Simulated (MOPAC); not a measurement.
Geometry relaxation of C$_{3}$H$_{3}$AlF$_{2}$O$_{2}$ (part 1 of 2)

System: C$_{3}$H$_{3}$AlF$_{2}$O$_{2}$, SMILES [F][Al-]1([F])[O]C=CC=[O+]1.
Method: PM6-DH2, closed shell, dispersion DH2, COSMO solvent acetonitrile (MOPAC 23.2.5).

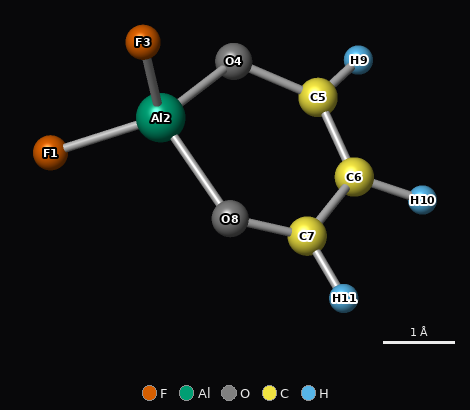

Figure 1. The input geometry (ball-and-stick view, seen at a tilt; atoms are numbered from 1 in the order of the input). Sticks mark near contacts.

Input (calc.mop)
```
SINGLET EPS=35.7 CYCLES=200 EF PM6-DH2 THREADS=1 AUX(PRECISION=6)


F    0.000000  1    0.000000  1    0.000000  1     0   0   0
Al   1.800658  1    0.000000  1    0.000000  1     1   0   0
F    1.800556  1  111.010125  1    0.000000  1     2   1   0
O    1.804151  1  110.886924  1  236.326619  1     2   1   3
C    1.358042  1  121.723881  1  241.810268  1     4   2   1
C    1.352120  1  123.791048  1    0.044018  1     5   4   2
C    1.496583  1  124.508210  1    0.011522  1     6   5   4
O    1.230532  1  124.465727  1  359.954484  1     7   6   5
H    1.085203  1  117.934633  1  180.051731  1     5   4   2
H    1.085661  1  118.150544  1  180.008640  1     6   5   4
H    1.084617  1  117.352931  1  179.973031  1     7   6   5
```

Run on 1 thread of Arm Neoverse N1, 54 GiB of memory available, shared host.

Run as:
```bash
obabel -:"[F][Al-]1([F])[O]C=CC=[O+]1" --gen3d -omopin -xk "SINGLET EPS=35.7 CYCLES=200 EF PM6-DH2 THREADS=1 AUX(PRECISION=6)" -O calc.mop
mopac calc.mop
```

Output
```
MOPAC v23.2.5
PM6-DH2 CALCULATION RESULTS

 *  PM6-DH2    - CORRECT DISPERSION AND HYDROGEN BOND TERMS USING PM6-DH2
 *  SINGLET    - SPIN STATE DEFINED AS A SINGLET
 *  EPS=35.7   - USE COSMO IMPLICIT SOLVATION MODEL
 *  EF         - USE EF ROUTINE FOR MINIMUM SEARCH
 *  THREADS=1  - MULTI-THREADING NOT USED
 *  CYCLES=    - DO A MAXIMUM OF 200 STEPS
 *  AUX        - OUTPUT AUXILIARY INFORMATION
SINGLET EPS=35.7 CYCLES=200 EF PM6-DH2 THREADS=1 AUX(PRECISION=6)

  ATOM    CHEMICAL      BOND LENGTH      BOND ANGLE     TWIST ANGLE
 NUMBER    SYMBOL       (ANGSTROMS)      (DEGREES)       (DEGREES)
   (I)                     NA:I           NB:NA:I       NC:NB:NA:I       NA    NB    NC
     1       F          0.00000000  *    0.0000000  *    0.0000000  *     0     0     0
     2      Al          1.80065800  *    0.0000000  *    0.0000000  *     1     0     0
     3       F          1.80055600  *  111.0101250  *    0.0000000  *     2     1     0
     4       O          1.80415100  *  110.8869240  * -123.6733810  *     2     1     3
     5       C          1.35804200  *  121.7238810  * -118.1897320  *     4     2     1
     6       C          1.35212000  *  123.7910480  *    0.0440180  *     5     4     2
     7       C          1.49658300  *  124.5082100  *    0.0115220  *     6     5     4
     8       O          1.23053200  *  124.4657270  *   -0.0455160  *     7     6     5
     9       H          1.08520300  *  117.9346330  * -179.9482690  *     5     4     2
    10       H          1.08566100  *  118.1505440  * -179.9913600  *     6     5     4
    11       H          1.08461700  *  117.3529310  *  179.9730310  *     7     6     5

          CARTESIAN COORDINATES

    NO.       ATOM           X           Y           Z

     1         F          0.0000      0.0000      0.0000
     2        Al          1.8007      0.0000      0.0000
     3         F          2.4462      1.6808      0.0000
     4         O          2.4439     -0.9346     -1.4028
     5         C          3.2083     -2.0439     -1.2316
     6         C          3.5509     -2.5418     -0.0220
     7         C          3.1393     -1.9459      1.2876
     8         O          2.4448     -0.9370      1.4061
     9         H          3.5634     -2.5585     -2.1186
    10         H          4.1668     -3.4353      0.0083
    11         H          3.4802     -2.4419      2.1899

           Empirical Formula: C3 H3 O2 F2 Al  =    11 atoms

      MOLECULAR POINT GROUP   :   C2v

 SINGLET STATE CALCULATION

      RHF CALCULATION, NO. OF DOUBLY OCCUPIED LEVELS = 22

          Geometry optimization using EF

          *********************************************
          *                                           *
          *                 WARNING                   *
          *                                           *
          *********************************************

          Dispersion parameters missing for Aluminum

          *********************************************
          *                                           *
          *              END OF WARNING               *
          *                                           *
          *********************************************

          DIAGONAL MATRIX USED AS START HESSIAN
```

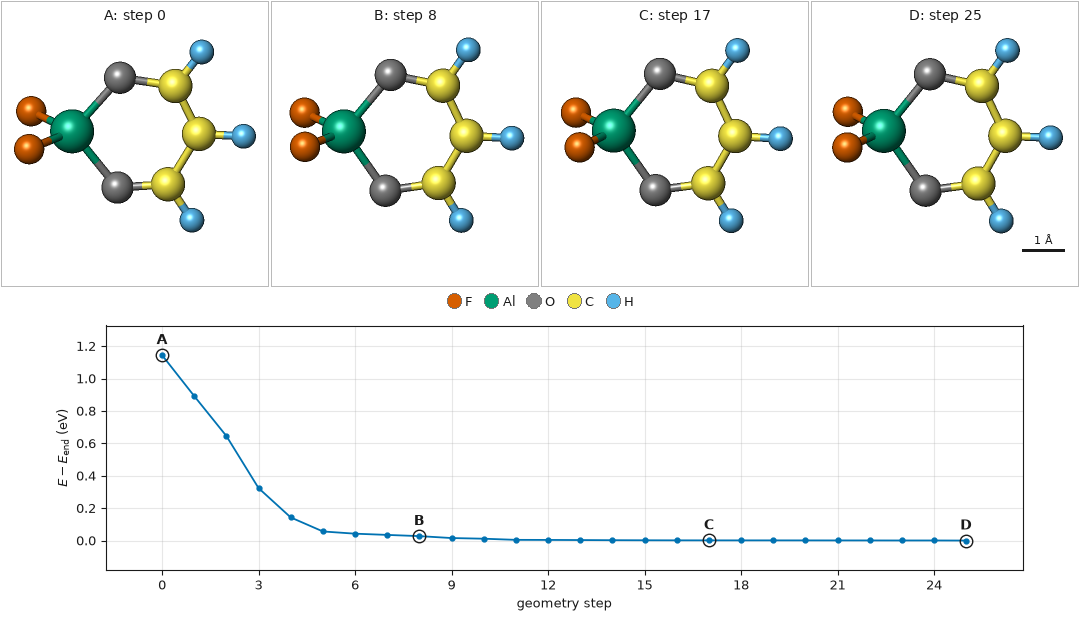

Figure 2. Frames of the relaxation (ball-and-stick view, seen at a tilt) above the curves, on which the letters mark them (steps are counted from 0).

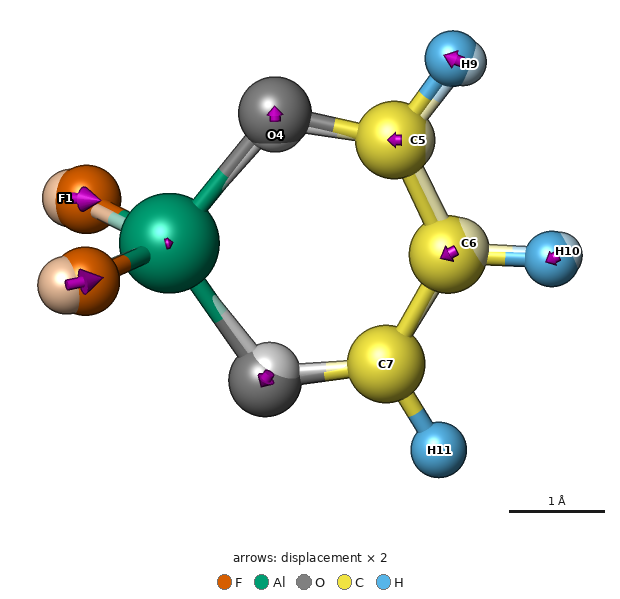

Figure 3. Start (faint) and end (solid) with the displacements as pink arrows, magnified 2 times (ball-and-stick view, seen at a tilt). The two geometries are laid on each other by the best rigid fit. The largest move after the best rigid fit is that of F3, 0.21 Å. By element the largest moves are F 0.21 Å, H 0.11 Å, C 0.10 Å, O 0.10 Å, Al 0.04 Å. Distances before and after: Al2–F3 1.801 → 1.653 Å, C6–C7 1.497 → 1.393 Å, C7–O8 1.231 → 1.297 Å, O4–C5 1.358 → 1.297 Å. Among the angles that change: Al2–O8–C7 123.4° → 115.0°, Al2–O4–C5 121.7° → 114.8°, O4–Al2–O8 102.1° → 108.8°. Over 25 geometry steps the energy falls by 1.144 eV. (Atoms are counted from 1 in the order of the input.)

```
 CYCLE:     1 TIME:   0.023 TIME LEFT:  2.00D  GRAD.:   180.444 HEAT: -308.4778
 CYCLE:     2 TIME:   0.016 TIME LEFT:  2.00D  GRAD.:   281.929 HEAT: -314.3000
 CYCLE:     3 TIME:   0.016 TIME LEFT:  2.00D  GRAD.:   270.027 HEAT: -319.9860
 CYCLE:     4 TIME:   0.008 TIME LEFT:  2.00D  GRAD.:   126.712 HEAT: -327.3992
 CYCLE:     5 TIME:   0.016 TIME LEFT:  2.00D  GRAD.:    94.687 HEAT: -331.5715
 CYCLE:     6 TIME:   0.008 TIME LEFT:  2.00D  GRAD.:    54.735 HEAT: -333.5675
 CYCLE:     7 TIME:   0.008 TIME LEFT:  2.00D  GRAD.:    28.338 HEAT: -333.8842
 CYCLE:     8 TIME:   0.016 TIME LEFT:  2.00D  GRAD.:    27.848 HEAT: -334.0585
 CYCLE:     9 TIME:   0.008 TIME LEFT:  2.00D  GRAD.:    30.211 HEAT: -334.2320
 CYCLE:    10 TIME:   0.008 TIME LEFT:  2.00D  GRAD.:    21.085 HEAT: -334.5049
 CYCLE:    11 TIME:   0.008 TIME LEFT:  2.00D  GRAD.:    15.917 HEAT: -334.6000
 CYCLE:    12 TIME:   0.016 TIME LEFT:  2.00D  GRAD.:    14.052 HEAT: -334.7636
 CYCLE:    13 TIME:   0.008 TIME LEFT:  2.00D  GRAD.:     6.378 HEAT: -334.7734
 CYCLE:    14 TIME:   0.008 TIME LEFT:  2.00D  GRAD.:     4.267 HEAT: -334.7909
 CYCLE:    15 TIME:   0.016 TIME LEFT:  2.00D  GRAD.:     3.559 HEAT: -334.8111
 CYCLE:    16 TIME:   0.008 TIME LEFT:  2.00D  GRAD.:     3.021 HEAT: -334.8231
 CYCLE:    17 TIME:   0.008 TIME LEFT:  2.00D  GRAD.:     2.477 HEAT: -334.8320
 CYCLE:    18 TIME:   0.008 TIME LEFT:  2.00D  GRAD.:     2.372 HEAT: -334.8363
 CYCLE:    19 TIME:   0.016 TIME LEFT:  2.00D  GRAD.:     2.429 HEAT: -334.8374
 CYCLE:    20 TIME:   0.008 TIME LEFT:  2.00D  GRAD.:     3.012 HEAT: -334.8370
 CYCLE:    21 TIME:   0.008 TIME LEFT:  2.00D  GRAD.:     2.621 HEAT: -334.8402
 CYCLE:    22 TIME:   0.016 TIME LEFT:  2.00D  GRAD.:     3.211 HEAT: -334.8439
 CYCLE:    23 TIME:   0.008 TIME LEFT:  2.00D  GRAD.:     2.618 HEAT: -334.8463
 CYCLE:    24 TIME:   0.008 TIME LEFT:  2.00D  GRAD.:     2.020 HEAT: -334.8513
 CYCLE:    25 TIME:   0.016 TIME LEFT:  2.00D  GRAD.:     1.734 HEAT: -334.8505
 CYCLE:    26 TIME:   0.008 TIME LEFT:  2.00D  GRAD.:     0.857 HEAT: -334.8629

     GRADIENT =  0.85680 IS LESS THAN CUTOFF =  1.00000

 -------------------------------------------------------------------------------
 SINGLET EPS=35.7 CYCLES=200 EF PM6-DH2 THREADS=1 AUX(PRECISION=6)

     GEOMETRY OPTIMISED USING EIGENVECTOR FOLLOWING (EF).
     SCF FIELD WAS ACHIEVED

                              PM6-DH2 CALCULATION

          FINAL HEAT OF FORMATION =       -334.86290 KCAL/MOL =   -1401.06638 KJ/MOL
          VAN DER WAALS AREA      =        138.20 SQUARE ANGSTROMS

          DIELECTRIC ENERGY       =         -0.68957 EV
          COSMO AREA              =        138.20 SQUARE ANGSTROMS
          COSMO VOLUME            =        130.41 CUBIC ANGSTROMS

          GRADIENT NORM           =          0.85680          =       0.25833 PER ATOM
          IONIZATION POTENTIAL    =         10.383534 EV
          HOMO LUMO ENERGIES (EV) =        -10.384 -0.894
          NO. OF FILLED LEVELS    =         22
          MOLECULAR WEIGHT        =        136.0338         POINT GROUP:  C2v

          MOLECULAR DIMENSIONS (Angstroms)

            Atom       Atom       Distance
            H    10    F     1     5.15523
            H    11    H     9     4.36723
            F     3    H    10     2.67692

          SCF CALCULATIONS        =         29

          WALL-CLOCK TIME         =      0.305 SECONDS
          COMPUTATION TIME        =      0.301 SECONDS

  ATOM    CHEMICAL      BOND LENGTH      BOND ANGLE     TWIST ANGLE
 NUMBER    SYMBOL       (ANGSTROMS)      (DEGREES)       (DEGREES)
   (I)                     NA:I           NB:NA:I       NC:NB:NA:I       NA    NB    NC
     1       F          0.32272905  *    0.1821727  *   -0.1621347  *     0     0     0
     2      Al          1.65257021  *  -10.9448119  *   18.3772286  *     1     0     0
     3       F          1.65313964  *  115.3594302  *  -15.2563227  *     2     1     0
     4       O          1.83308759  *  108.2398587  * -121.1137338  *     2     1     3
     5       C          1.29731453  *  114.8492775  * -118.7270123  *     4     2     1
     6       C          1.39213083  *  126.9150760  *    0.8067585  *     5     4     2
     7       C          1.39298916  *  127.7167784  *    0.0971844  *     6     5     4
     8       O          1.29681811  *  126.7498350  *   -0.1210002  *     7     6     5
     9       H          1.10460390  *  111.4708124  * -179.2895282  *     5     4     2
    10       H          1.10149340  *  116.2103728  * -179.9780738  *     6     5     4
    11       H          1.10419095  *  121.5029351  *  179.8148612  *     7     6     5

                             CARTESIAN COORDINATES

   1    F        0.322729051     0.182172659    -0.162134677
   2   Al        1.975299261     0.182172659    -0.162134677
   3    F        2.683331359     1.676013757    -0.162134677
   4    O        2.549047802    -0.717460526    -1.652665738
   5    C        3.257063619    -1.777314535    -1.410905398
   6    C        3.597749954    -2.288232620    -0.161536041
   7    C        3.255158184    -1.779885008     1.089316625
   8    O        2.547063127    -0.720173369     1.328794888
   9    H        3.583092303    -2.267607002    -2.345500694
  10    H        4.210007176    -3.203889943    -0.160855125
  11    H        3.581040222    -2.273496102     2.021725676

           Empirical Formula: C3 H3 O2 F2 Al  =    11 atoms

      MOLECULAR POINT GROUP   :   C2v

                  EIGENVALUES
 -38.77037 -38.20816 -31.94694 -31.78428 -27.43211 -24.38366 -20.79354 -18.28330
 -17.87023 -16.05661 -15.87413 -15.81511 -15.05974 -14.98794 -14.68309 -14.52147
 -14.21345 -14.05667 -14.03711 -13.09309 -11.91462 -10.38353  -0.89384   0.99225
   1.36677   2.08594   3.57301   3.67670   3.77063   4.53159   4.71639   5.06235
   5.11946   5.37466   5.92176  86.93689  87.29221  87.33605  87.55344  87.86037

              NET ATOMIC CHARGES AND DIPOLE CONTRIBUTIONS

  ATOM NO.   TYPE          CHARGE      No. of ELECS.   s-Pop       p-Pop       d-Pop
    1          F          -0.505347        7.5053     1.96536     5.53999
    2         Al           1.162555        1.8374     0.62003     1.11301     0.10440
    3          F          -0.506332        7.5063     1.96542     5.54092
    4          O          -0.490896        6.4909     1.82484     4.66606
    5          C           0.484417        3.5156     1.12693     2.38865
    6          C          -0.723592        4.7236     1.11197     3.61162
    7          C           0.485030        3.5150     1.12711     2.38786
    8          O          -0.491376        6.4914     1.82452     4.66686
    9          H           0.171645        0.8284     0.82835
   10          H           0.242128        0.7579     0.75787
   11          H           0.171769        0.8282     0.82823
 DIPOLE           X         Y         Z       TOTAL
 POINT-CHG.     5.161    -7.910     0.007     9.445
 HYBRID        -0.386     0.581     0.002     0.697
 SUM            4.776    -7.329     0.009     8.748

          ATOMIC ORBITAL ELECTRON POPULATIONS

     Atom    s        px        py        pz      x^2-y^2     xz        z^2       yz        xy
    1  F   1.96536   1.59875   1.97146   1.96978
    2 Al   0.62003   0.38914   0.37673   0.34715   0.02244   0.01770   0.01986   0.02274   0.02165
    3  F   1.96542   1.90210   1.66898   1.96983
    4  O   1.82484   1.57234   1.44307   1.65064
    5  C   1.12693   0.66102   0.73866   0.98898
    6  C   1.11197   1.33256   1.24534   1.03372
    7  C   1.12711   0.66033   0.73879   0.98874
    8  O   1.82452   1.57184   1.44279   1.65223
    9  H   0.82835
   10  H   0.75787
   11  H   0.82823

 *                    *
 * JOB ENDED NORMALLY *
 *                    *

 TOTAL JOB TIME:             0.30 SECONDS

 == MOPAC DONE ==
```
